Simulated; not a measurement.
# Cs3N (model cell, started as BiF3 type): following an unstable mode

Wanted: the energy along a soft mode of Cs3N (model cell, started as BiF3 type) and the structure at the end.

Calculated with an electronic-structure code; DFT PBEsol, scalar-relativistic, plane waves, norm-conserving pseudopotentials.

The structure was built from a prototype and need not be the compound's stable phase.

## (1) Set-up

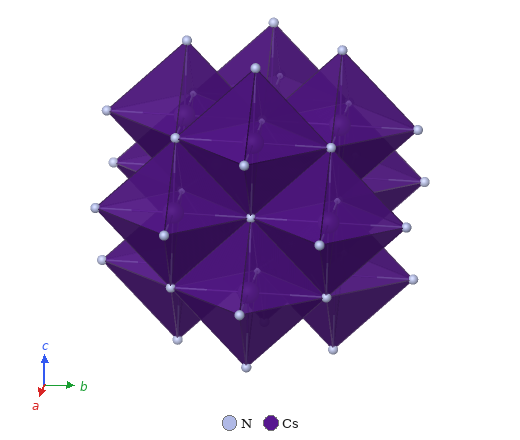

The cell as given, slightly off an axis (nitrogen light blue, caesium purple). This picture shows the conventional cell, with its axes. Some periodic images of atoms are drawn too.

Coordinates:

```cif
data_structure
_symmetry_space_group_name_H-M 'Fm-3m'
_symmetry_Int_Tables_number 225
_cell_length_a 7.9957
_cell_length_b 7.9957
_cell_length_c 7.9957
_cell_angle_alpha 90.000
_cell_angle_beta 90.000
_cell_angle_gamma 90.000
_cell_volume 511.17
loop_
_atom_site_label
_atom_site_type_symbol
_atom_site_symmetry_multiplicity
_atom_site_Wyckoff_symbol
_atom_site_fract_x
_atom_site_fract_y
_atom_site_fract_z
_atom_site_occupancy
N1 N 4 a 0.00000 0.00000 0.00000 1
Cs1 Cs 8 c 0.25000 0.75000 0.75000 1
Cs2 Cs 4 b 0.50000 0.00000 0.00000 1
```

## (2) Zone-centre response

The cell comes from relaxations at this level that are not shown. The zone centre is the only wavevector solved here; it holds the modes that light can see, as far as symmetry allows. The response to a homogeneous field gives the Born charges and the dielectric tensor.

Contents of input.yaml:

```yaml
crystal:
  lattice:
    - [0.0, 3.9978437359, 3.9978437359]
    - [3.9978437359, 0.0, 3.9978437359]
    - [3.9978437359, 3.9978437359, 0.0]
  atoms:
    - { symbol: "N", position: [0.0, 0.0, 0.0] }
    - { symbol: Cs, position: [0.25, 0.25, 0.25] }
    - { symbol: Cs, position: [0.75, 0.75, 0.75] }
    - { symbol: Cs, position: [0.5, 0.5, 0.5] }
kpoints:
  mp_grid: { grid: [8, 8, 8] }
hamiltonian:
  xc: pbesol
  pseudopotentials: { kind: nc }
scf:
  occupations: { method: fixed }
output:
  eigenvalues: true
phonons:
  method: dfpt
  dielectric: true
  rigid_motions: translations
```

The run is started by

```
dft run input.yaml --threads 4 --pin off --max-ram 7168MiB --backend cpu --events-out ev --progress --plain --runs-dir out
```

Numbers of over 12 decimals in the logs are rounded to 6 here.

Output:

```text
Engine: dft, aarch64-unknown-linux-gnu
Pseudopotentials: kind: nc
Pseudopotential: N, nc, valence charge 5, recommended cutoff 1142.878222 eV (normal), N.nc.paw (PseudoDojo's, or run here from an input of PseudoDojo's: the run reads no file of this project's for it)
Pseudopotential: Cs, nc, valence charge 9, recommended cutoff 680.284656 eV (normal), Cs.nc.paw (PseudoDojo's, or run here from an input of PseudoDojo's: the run reads no file of this project's for it)
Functional definition: PBEsol
  exchange = pbesol_x
  correlation = pbesol_c
Crystal: 4 atoms, lattice volume = 127.793 Å³
Basis set: ecut = 1142.878222 eV, 11191 PW (Γ), exchange–correlation on 128×128×128 points (8 copies of the dense FFT grid, shifted against one another)
Bands: 20, of which v1, the nominal top of the filled ones, is band 16 counted from 1 (15 counted from 0)
Symmetry: 48 space group operations
k-points: 95 of 512 (irreducible under 4 space group operations, time reversal used)
Non-local potential: N, projectors of the file, l = 0: 2, l = 1: 2
Non-local potential: Cs, projectors of the file, l = 0: 2, l = 1: 2, l = 2: 2, l = 3: 2
Initial density: superposition of atomic densities (chi_scale 0.1, normalization cell, long waves kept (reshape's long-wave potential 0.00 eV rms))
Initial wavefunctions: pseudopotential atomic-orbital guess
Functional: x = pbesol(κ = 0.804, μ = 0.123457), c = pbesol(β = 0.046)
SCF iter   1: F=—  HF=-2187.457661 eV  |F-HF|=—  |Δ(HF+E_count)|=         —  Δρ=8.43e-2  dr2=1.32e1  ethr=3.10e-3  ⟨swp⟩=7.0  Hψ=10695  notcnv=0  defer=129
preconditioner: auto → none  [insulator: Δε(μ)=0.000 eV  Ē_g=9.687 eV  n_scr=14 (ndim 8)  ℏωp=16.7 eV  f_vac=0.000  ε∞_Penn≈4.0]
SCF iter   2: F=—  HF=-2196.035461 eV  |F-HF|=—  |Δ(HF+E_count)|=    8.58e0  Δρ=1.54e-1  dr2=4.68e1  ethr=3.10e-3  ⟨swp⟩=4.6  Hψ=6926  notcnv=0  defer=116  recentre
SCF iter   3: F=—  HF=-2186.414559 eV  |F-HF|=—  |Δ(HF+E_count)|=    9.62e0  Δρ=2.45e-2  dr2=2.40e0  ethr=3.10e-3  ⟨swp⟩=3.8  Hψ=5020  notcnv=0  defer=121
SCF iter   4: F=—  HF=-2186.153130 eV  |F-HF|=—  |Δ(HF+E_count)|=   2.61e-1  Δρ=1.18e-2  dr2=6.57e-1  ethr=3.10e-3  ⟨swp⟩=1.0  Hψ=2660  notcnv=0  defer=86
SCF iter   5: F=—  HF=-2186.084741 eV  |F-HF|=—  |Δ(HF+E_count)|=   6.84e-2  Δρ=9.26e-3  dr2=2.86e-1  ethr=2.05e-3  ⟨swp⟩=1.6  Hψ=2730  notcnv=0  defer=131
SCF iter   6: F=—  HF=-2186.050918 eV  |F-HF|=—  |Δ(HF+E_count)|=   3.38e-2  Δρ=3.40e-4  dr2=3.10e-4  ethr=8.93e-4  ⟨swp⟩=2.2  Hψ=2329  notcnv=0  defer=172
SCF iter   7: F=—  HF=-2186.051255 eV  |F-HF|=—  |Δ(HF+E_count)|=   3.37e-4  Δρ=4.04e-4  dr2=4.22e-4  ethr=9.67e-7  ⟨swp⟩=3.9  Hψ=4606  notcnv=0  defer=188
SCF iter   8: F=—  HF=-2186.051219 eV  |F-HF|=—  |Δ(HF+E_count)|=   3.66e-5  Δρ=1.20e-4  dr2=5.00e-5  ethr=9.67e-7  ⟨swp⟩=2.0  Hψ=2199  notcnv=0  defer=188
SCF iter   9: F=—  HF=-2186.051218 eV  |F-HF|=—  |Δ(HF+E_count)|=   7.39e-7  Δρ=6.03e-5  dr2=1.17e-5  ethr=1.56e-7  ⟨swp⟩=1.6  Hψ=2115  notcnv=0  defer=186
SCF iter  10: F=—  HF=-2186.051214 eV  |F-HF|=—  |Δ(HF+E_count)|=   3.65e-6  Δρ=8.34e-6  dr2=2.79e-7  ethr=3.67e-8  ⟨swp⟩=2.0  Hψ=2261  notcnv=0  defer=185
SCF iter  11: F=—  HF=-2186.051277 eV  |F-HF|=—  |Δ(HF+E_count)|=   6.26e-5  Δρ=1.46e-6  dr2=1.70e-9  ethr=8.73e-10  ⟨swp⟩=2.3  Hψ=3000  notcnv=0  defer=169
SCF iter  12: F=—  HF=-2186.051277 eV  |F-HF|=—  |Δ(HF+E_count)|=  3.52e-10  Δρ=4.86e-7  dr2=2.75e-10  ethr=5.31e-12  ⟨swp⟩=3.0  Hψ=3778  notcnv=0  defer=169
SCF iter  13: F=-2186.051277 eV  HF=-2186.051277 eV  |F-HF|=2.59e-11  |Δ(HF+E_count)|=  7.46e-11  Δρ=2.02e-7  dr2=3.54e-11  ethr=1.00e-12  ⟨swp⟩=15.4  Hψ=17265  notcnv=0
SCF 1 converged in 13 iterations: F = -2186.051277 eV  dr2 = 3.54e-11
NSCF: frozen V_eff on 10 k-points
DFPT response loops at Γ: preconditioner auto → Resta (q_TF=auto, 2.166 Å⁻¹)  ε∞=15.0 (no band partly filled); β = 1.00, the filter's whole step (`scf.mixing.beta` (0.50) is not read by the response loops at its default; to damp them type it under 1.00, their step now; it binds the ground state too); Broyden in place of MSR1
── the response to a field inside a basis, on 10×10×10 k-points: an SCF that follows is theirs, and a resumed run solves both again ──
Bands: 17, of which v1, the nominal top of the filled ones, is band 16 counted from 1 (15 counted from 0)
k-points: 110 of 1000 (irreducible under 12 space group operations)
Initial density: handed on by an earlier stage of this run
Initial wavefunctions: pseudopotential atomic-orbital guess (no wavefunctions were taken with the density)
Eigensolver: Dense (110 Hₖ)
SCF iter   1: F=—  HF=-2186.042062 eV  |F-HF|=—  |Δ(HF+E_count)|=         —  Δρ=4.75e-5  dr2=5.37e-7  ethr=1.00e-1
preconditioner: auto → none  [insulator: Δε(μ)=0.340 eV  Ē_g=9.407 eV  n_scr=14 (ndim 8)  ℏωp=16.7 eV  f_vac=0.000  ε∞_Penn≈4.2]
SCF iter   2: F=—  HF=-2186.042063 eV  |F-HF|=—  |Δ(HF+E_count)|=   1.15e-6  Δρ=3.09e-5  dr2=9.66e-7  ethr=1.68e-9
SCF iter   3: F=—  HF=-2186.042063 eV  |F-HF|=—  |Δ(HF+E_count)|=   2.44e-7  Δρ=3.17e-5  dr2=1.71e-6  ethr=1.68e-9
SCF iter   4: F=-2186.042063 eV  HF=-2186.042063 eV  |F-HF|=7.63e-9  |Δ(HF+E_count)|=   4.19e-8  Δρ=4.04e-6  dr2=6.83e-9  ethr=1.68e-9
SCF 1 converged in 4 iterations: F = -2186.042063 eV  dr2 = 6.83e-9
DFPT response loops at Γ: preconditioner auto → Resta (q_TF=auto, 2.166 Å⁻¹)  ε∞=13.3 (no band partly filled); β = 1.00, the filter's whole step (`scf.mixing.beta` (0.50) is not read by the response loops at its default; to damp them type it under 1.00, their step now; it binds the ground state too); Broyden in place of MSR1
SCF converged after 13 iterations
Free energy (F): -2186.051277 eV
Harris-Foulkes:  -2186.051277 eV  (|F-HF|=2.59e-11)
Internal energy: -2186.051277 eV  (E = F + TS)
E sigma→0 (E₀):  -2186.051277 eV
Fermi energy:    8.556634 eV
--- Per-component energies (eV) ---
  E_band       = -73.830884
  E_kinetic    = 603.007199
  E_local      = -906.587907  (includes V_loc(G=0)·N_el)
  E_nonlocal   = 250.965479
  E_hartree    = 224.617970
  E_xc         = -640.392046
  E_vxc        = -470.451558  (∫ρ·V_xc dr)
  E_ewald      = -1717.661973
  E_smearing   = -0.000000  (= −TS)
  E_closure    = -0.000000  (closes the sum)
  Σ components = -2186.051277   (vs F -2186.051277, Δ=0.00e0)
--- Band table (eV; the first three rows and the last of 95) ---
  k-point 0: bands = [... 12 lower, -0.5135, 8.1553, 8.1553, 8.1553, 8.8232, 8.8232, 9.4349, 12.4849]
  k-point 1: bands = [... 12 lower, -0.5207, 8.0019, 8.0590, 8.0590, 9.1298, 9.1298, 9.8705, 12.0266]
  k-point 2: bands = [... 12 lower, -0.5321, 7.9672, 7.9672, 7.9962, 9.8093, 9.8093, 10.5611, 11.2683]
  k-point 94: bands = [... 12 lower, -0.4550, 8.1665, 8.1665, 8.3097, 10.2697, 10.2697, 10.3559, 10.9237]
--- Phonons (Γ-DFPT): 3 representative perturbations + reference, on 95 of 512 k-points (Σ response iterations 11) ---
  k mesh reduced under 4 symmetry operations, with k and −k counted as one. Each operation leaves every solved perturbation unchanged. A smaller set is not considered because the run solves the response to a homogeneous field
  ASR residual: 3.916e-4 → 0.000e0 eV/Å²; symmetrization residual: 2.531e-6 eV/Å²
  ASR residual per site (eV/Å²): 3.92e-4 5.20e-5 5.20e-5 3.54e-4
  Γ frequencies (cm⁻¹): -124.43 -124.43 -124.43 0.00 0.00 0.00 70.78 70.78 70.78 102.44 102.44 102.44
  ε∞ (high-frequency dielectric tensor):
       12.424371     0.000000    -0.000000
        0.000000    12.424371     0.000000
       -0.000000     0.000000    12.424371
  softest optical mode at Γ: -124.43 cm⁻¹; the repairs (sum rule, projections) moved no ω² at Γ by more than (2.86 cm⁻¹)²
  Born effective charges Z* (e; rows j = field, columns β = displacement):
    site 0:
        -3.73107   -0.00000    0.00000
         0.00000   -3.73107    0.00000
         0.00000    0.00000   -3.73107
    site 1:
         1.10472    0.00000   -0.00000
        -0.00000    1.10472    0.00000
         0.00000   -0.00000    1.10472
    site 2:
         1.10472   -0.00000   -0.00000
        -0.00000    1.10472   -0.00000
        -0.00000   -0.00000    1.10472
    site 3:
         1.52163   -0.00000   -0.00000
         0.00000    1.52163   -0.00000
         0.00000    0.00000    1.52163
  Z* charge neutrality: 1.619e-4 e pre-enforcement
  solved inside a basis spanned on kpoints, on 10×10×10 k-points, its susceptibility summed on 12×12×12: ε∞ is read to err by 5.3e-2, Z* by 2.2e-2 e (field_mesh: kpoints solves on kpoints); Z* is corrected for what the basis lacks
  optical modes at Γ without the LO–TO term, one row a degenerate level:
      ω (cm⁻¹)  modes    IR ((D/Å)²/amu)
       -124.43      3            71.0718
         70.78      3             0.0000
        102.44      3             0.1918
  optical modes at Γ + LO–TO along q̂ = [1.0000, 0.0000, 0.0000]:
      ω (cm⁻¹)  modes    IR ((D/Å)²/amu)
       -124.43      2            47.3812
         70.78      3             0.0000
        100.69      1             1.0191
        102.44      2             0.1279
        129.54      1            22.7354
  optical modes at Γ + LO–TO along q̂ = [0.0000, 1.0000, 0.0000]:
      ω (cm⁻¹)  modes    IR ((D/Å)²/amu)
       -124.43      2            47.3812
         70.78      3             0.0000
        100.69      1             1.0191
        102.44      2             0.1279
        129.54      1            22.7354
  optical modes at Γ + LO–TO along q̂ = [0.0000, 0.0000, 1.0000]:
      ω (cm⁻¹)  modes    IR ((D/Å)²/amu)
       -124.43      2            47.3812
         70.78      3             0.0000
        100.69      1             1.0191
        102.44      2             0.1279
        129.54      1            22.7354
```

Run time: 3.9 min. Hardware: 4 threads of Arm Neoverse V2, shared host; peak memory 5.1 GiB; 15 min of CPU time.

The column dr2 measures how far the density is from self-consistency, as an energy; F and HF (Harris–Foulkes) agree once it is small.

Numbers from this step:

```yaml
gap_on_the_k_mesh: 0.2666 eV
volume_per_atom: 31.95 Å³
sum_rule_residual_before_enforcement: 3.92e-4 eV/Å²
miss_of_the_charge_sum_rule: 1.62e-4 e
estimated_error_of_the_dielectric_tensor: 0.05260
estimated_error_of_the_born_charges: 0.02159 e
point_group: m-3m
highest_optical_mode_at_the_zone_centre_no_lo_to_term: 102.4 cm⁻¹
lowest_optical_zone_centre_mode: -124.4 cm⁻¹
mean_high_frequency_dielectric_constant: 12.42
largest_born_charge_third_of_the_trace: -3.731 e
top_of_the_zone_centre_spectrum_with_the_field: 129.5 cm⁻¹
```

Without the LO-TO term. Patterns of degenerate modes are one choice out of their space. Modes at Γ, with each element's share of the kinetic energy (negative means imaginary):

| mode | frequency (cm⁻¹) | symmetry | N % | Cs % |
| --- | --- | --- | --- | --- |
| 1 | -124.4 | T1u | 96 | 4 |
| 2 | -124.4 | T1u | 96 | 4 |
| 3 | -124.4 | T1u | 96 | 4 |
| 4 | 0.0 | acoustic | 3 | 97 |
| 5 | 0.0 | acoustic | 3 | 97 |
| 6 | 0.0 | acoustic | 3 | 97 |
| 7 | 70.8 | T2g | 0 | 100 |
| 8 | 70.8 | T2g | 0 | 100 |
| 9 | 70.8 | T2g | 0 | 100 |
| 10 | 102.4 | T1u | 1 | 99 |
| 11 | 102.4 | T1u | 1 | 99 |
| 12 | 102.4 | T1u | 1 | 99 |

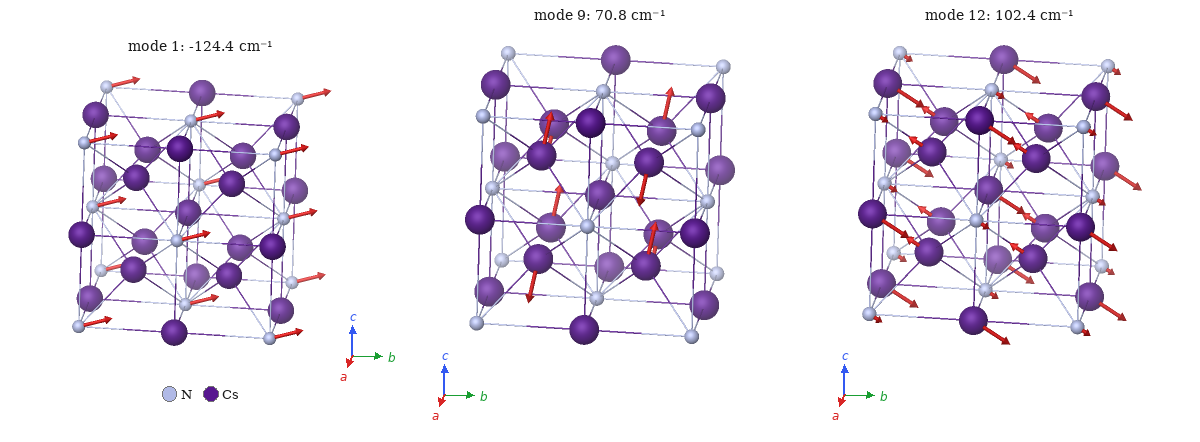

Displacement patterns of modes 1, 9 and 12 at Γ; arrows are exaggerated. Some periodic images of atoms are drawn too.

Before it was imposed, the acoustic sum rule was missed by 3.9e-4 eV/Å² and the charge sum rule by 1.6e-4 e. Small misses are needed for a sound result but don't prove that mesh and cutoff are converged. The lowest optical mode is imaginary, 124.4i cm⁻¹, so the energy falls along it.

## (3) The mode frozen in, largest atomic shift 0 Å

The mode followed lies at Γ with frequency 124.4i cm⁻¹ and is 3-fold degenerate, the softest among the wavevectors solved. At small amplitude the distorted cell has space group no. 107 by a symmetry search on the positions. The undistorted cell that holds it gives the zero of energy on the same k mesh.

input.yaml, as its differences from that of step 2:

```diff
@@ -16,8 +16,6 @@
 scf:
-  occupations: { method: fixed }
+  occupations: { method: gaussian, width: 0.02 }
 output:
+  forces: true
+  stress: true
   eigenvalues: true
-phonons:
-  method: dfpt
-  dielectric: true
-  rigid_motions: translations
```

Output:

```text
[...]
Crystal: 4 atoms, lattice volume = 127.793 Å³
Basis set: ecut = 1142.878222 eV, 11191 PW (Γ), exchange–correlation on 128×128×128 points (8 copies of the dense FFT grid, shifted against one another)
Bands: 20, of which v1, the nominal top of the filled ones, is band 16 counted from 1 (15 counted from 0)
Symmetry: 48 space group operations
[...]
k-points: 29 of 512
[...]
P = ⅓ Tr σ = 0.0081 GPa (0.081 kbar)
--- Band table (eV; the first three rows and the last of 29) ---
  k-point 0: bands = [... 12 lower, -0.5135, 8.1553, 8.1553, 8.1553, 8.8232, 8.8232, 9.4349, 12.4849]
  k-point 1: bands = [... 12 lower, -0.5207, 8.0019, 8.0590, 8.0590, 9.1298, 9.1298, 9.8705, 12.0266]
  k-point 2: bands = [... 12 lower, -0.5321, 7.9672, 7.9672, 7.9961, 9.8093, 9.8093, 10.5611, 11.2683]
  k-point 28: bands = [... 12 lower, -0.4549, 8.1665, 8.1665, 8.3097, 10.2697, 10.2697, 10.3559, 10.9237]
[key lines of the parts left out:]
SCF converged after 10 iterations
Free energy (F): -2186.051277 eV
Fermi energy:    8.690741 eV
```

Wall time 5.9 s (4 threads); peak memory 0.84 GiB; 23 s of CPU time.

This step gave:

```yaml
pressure: 0.008126 GPa
energy_from_the_undistorted_cell: 0 meV/atom
```

The run ends at a pressure of 0.01 GPa.

## (4) The mode frozen in, largest atomic shift 0.6 Å

The atoms are moved along the unstable eigenvector, the largest shift by 0.6 Å, with the cell fixed.

input.yaml, the sections that differ from step 3:

```yaml
crystal:
  lattice:
    - [0.0, 3.9978437359, 3.9978437359]
    - [3.9978437359, 0.0, 3.9978437359]
    - [3.9978437359, 3.9978437359, 0.0]
  atoms:
    - { symbol: "N", position: [0.0750404518, -0.0750404518, 0.0750404518] }
    - { symbol: Cs, position: [0.248185315, 0.251814685, 0.248185315] }
    - { symbol: Cs, position: [0.748185315, 0.751814685, 0.748185315] }
    - { symbol: Cs, position: [0.4957208034, 0.5042791966, 0.4957208034] }
# kpoints, hamiltonian, scf, output: as in step 3
```

Output:

```text
[...]
Crystal: 4 atoms, lattice volume = 127.793 Å³
Basis set: ecut = 1142.878222 eV, 11191 PW (Γ), exchange–correlation on 128×128×128 points (8 copies of the dense FFT grid, shifted against one another)
Bands: 20, of which v1, the nominal top of the filled ones, is band 16 counted from 1 (15 counted from 0)
Symmetry: 8 space group operations
[...]
P = ⅓ Tr σ = 0.5375 GPa (5.375 kbar)
--- Band table (eV; the first three rows and the last of 59) ---
  k-point 0: bands = [... 12 lower, -0.3578, 7.7143, 8.2373, 8.2373, 8.8543, 9.1276, 9.5489, 12.5236]
  k-point 1: bands = [... 12 lower, -0.3621, 7.7194, 8.1063, 8.1419, 9.1586, 9.3164, 9.9122, 12.0339]
  k-point 2: bands = [... 12 lower, -0.4016, 7.7970, 8.0263, 8.0579, 9.8236, 9.8555, 10.4769, 11.2852]
  k-point 58: bands = [... 12 lower, -0.4983, 8.0852, 8.5861, 8.5861, 9.4108, 9.4238, 10.4399, 11.0232]
[key lines of the parts left out:]
SCF converged after 11 iterations
Free energy (F): -2186.158103 eV
Fermi energy:    8.720732 eV
```

Wall time 17 s (4 threads); peak memory 0.91 GiB.

Numbers from this step:

```
pressure                         : 0.5375 GPa
gap on the k-mesh                : 0.2682 eV
energy from the undistorted cell : -26.71 meV/atom
```

The energy, extrapolated to zero smearing, is -26.71 meV/atom against the undistorted cell.

The run ends at a pressure of 0.54 GPa, with forces up to 0.25 eV/Å.

## (5) Energy along the mode, all amplitudes (two of the runs are shown above)

An imaginary frequency means negative curvature, so the energy should fall and then rise again as anharmonic terms take over.

This step gave:

* depth at the lowest point sampled: 26.71 meV/atom
* largest atomic shift at that point: 0.6 Å

Energy from the parent against largest atomic shift:

| largest atomic shift (Å) | energy from the parent (meV/atom) |
| --- | --- |
| 0.000 | 0 |
| 0.040 | -0.166 |
| 0.080 | -0.66 |
| 0.140 | -1.99 |
| 0.220 | -4.77 |
| 0.320 | -9.55 |
| 0.450 | -17.2 |
| 0.600 | -26.7 |

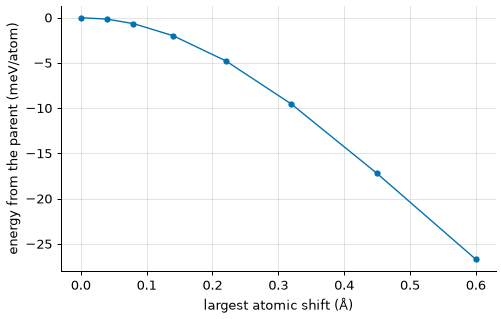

Energy from the parent, plotted against largest atomic shift.

Displacement at unit largest shift by atom:

| atom | x (Å) | y (Å) | z (Å) | size |
| --- | --- | --- | --- | --- |
| N1 | 0.00 | 1.00 | 0.00 | 1.00 |
| Cs2 | 0.00 | -0.02 | 0.00 | 0.02 |
| Cs3 | 0.00 | -0.02 | 0.00 | 0.02 |
| Cs4 | 0.00 | -0.06 | 0.00 | 0.06 |

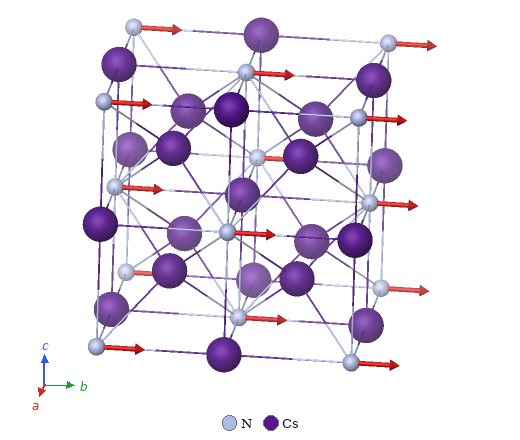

Displacement at unit largest shift as arrows, the longest 1 Å. Some periodic images of atoms are drawn too.

The lowest of the steps tried is the last one, at 0.6 Å, 26.7 meV/atom below the parent; the bottom of the well need not coincide with a step.

(Part 1 of 3 ends here.)

[Logs are printed without paths, hosts, clocks, repeated set-up lines and the standing remarks that a program may print on its own settings, such as how far it seeks lower states.]

[Hosts, paths, dates, database ids (printed as entryN), source tags and the programs' standing remarks are cut or masked in the printed files.]
